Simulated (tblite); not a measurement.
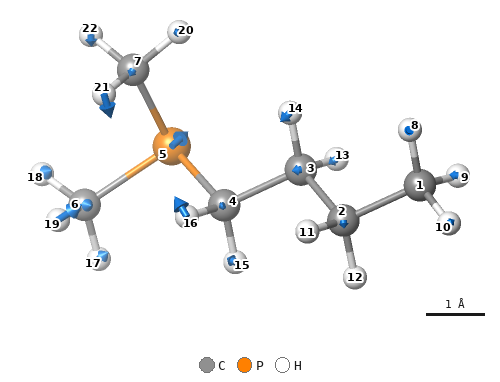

This is a relaxation of C6H15P. The starting structure is drawn; blue arrows show the displacements, magnified 10 times. The two geometries are superimposed by the best rigid fit.

The picture is a ball-and-stick view, seen at a tilt.

The calculation used tblite, GFN2-xTB geometry optimisation, gas phase. 

> Describe the change and its energy.

The energy falls by 1.27 kcal/mol in 21 geometry steps. The largest move after the best rigid fit is that of H19, 0.057 Å. Largest moves by element: H 0.057 Å, P 0.052 Å, C 0.024 Å. Among the contacts that change: P5–C6 1.830 → 1.854 Å, C4–P5 1.846 → 1.865 Å, C2–H12 1.110 → 1.093 Å, C2–C3 1.514 → 1.527 Å. Among the angles between lasting bonds that change: C4–P5–C6 100.3° → 97.3°, H15–C4–H16 105.6° → 108.0°, C6–P5–C7 99.8° → 97.6°.
